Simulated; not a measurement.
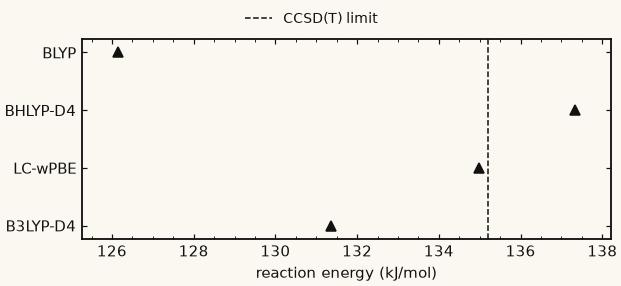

Electronic reaction energy of SiH₄Se ([SiH3][SeH]) + C₂H₇BO (CBCO) → CH₇BOSi (OCB[SiH3]) + CH₄Se (C[SeH]) (SMILES in brackets) at several levels (functionals in def2-TZVPP unless a basis is named), isolated molecules at PBE0-D4 triple-zeta geometries, minima by their frequencies, no zero-point or thermal terms. The line is frozen-core CCSD(T) at the basis limit (MP2 extrapolated from triple and quadruple zeta, plus CCSD(T) less MP2 in a smaller set). No dispersion term is added to BLYP and LC-wPBE. The limit lies 6.1 kJ/mol from CCSD(T)/def2-TZVPP, so the line itself is uncertain by a part of that.

### What range do the values span, the line included?

From 126.2 kJ/mol (BLYP) to 137.3 kJ/mol (BHLYP-D4).

### Give the values.

```
        level  kJ/mol  less CCSD(T) limit
         BLYP   126.2                −9.0
     BHLYP-D4   137.3                 2.1
      LC-wPBE   135.0                −0.2
     B3LYP-D4   131.4                −3.8
CCSD(T) limit   135.2                 0.0
```

Caveats: no scalar relativity up to krypton; outer-core shells are correlated without core-valence functions, which makes the correlated values less sure; one conformer of each flexible molecule.
